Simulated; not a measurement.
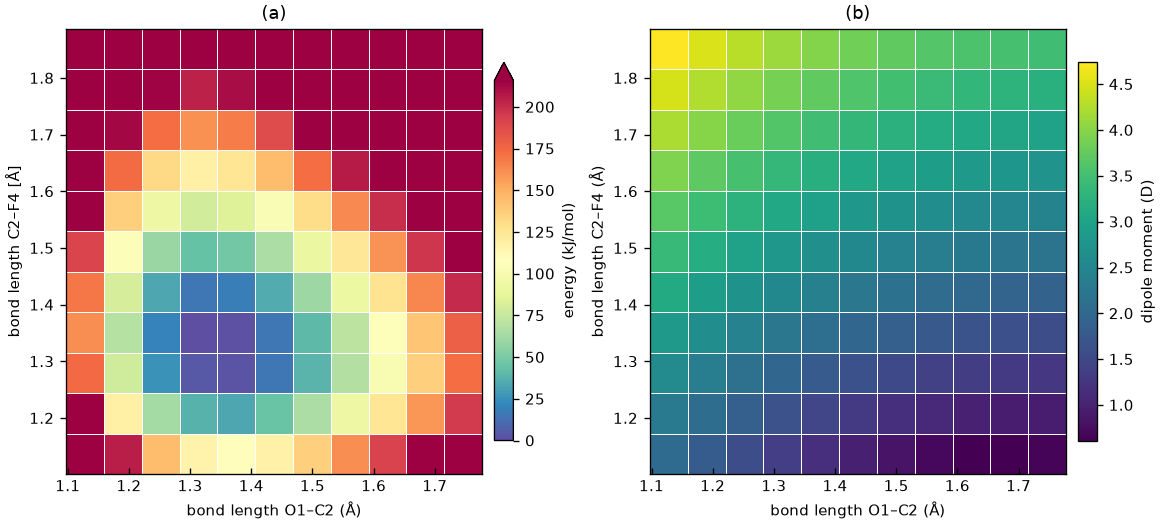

CHF₃O, SMILES OC(F)(F)F. Coordinates scanned: (1) bond length O1–C2; (2) bond length C2–F4. Nothing is relaxed (all other coordinates rigid). The scan uses an 11 × 11 grid. Points are written as (first, second). All energies are given in kJ/mol relative to the lowest grid point. Level of theory: RKS wB97X-V/def2-SVP.

Panel (a) is the energy and panel (b) the computed dipole moment on the same grid.

The picture shows one coloured cell a grid point, one colour for all values above the top of the scale.

### How does the dipole moment vary over the map, and what is it at the lowest grid point?

Leaving out the highest fifth of the energies, it runs from 0.61 D at (1.684 Å, 1.137 Å) to 4.30 D at (1.252 Å, 1.851 Å). At the lowest grid point, (1.314 Å, 1.351 Å), it is 2.24 D.

Cost: the run behind this (6 atoms in its input) took 17 min of wall time on one thread of Arm Neoverse V1. The host was shared with other jobs. The program was a development build.
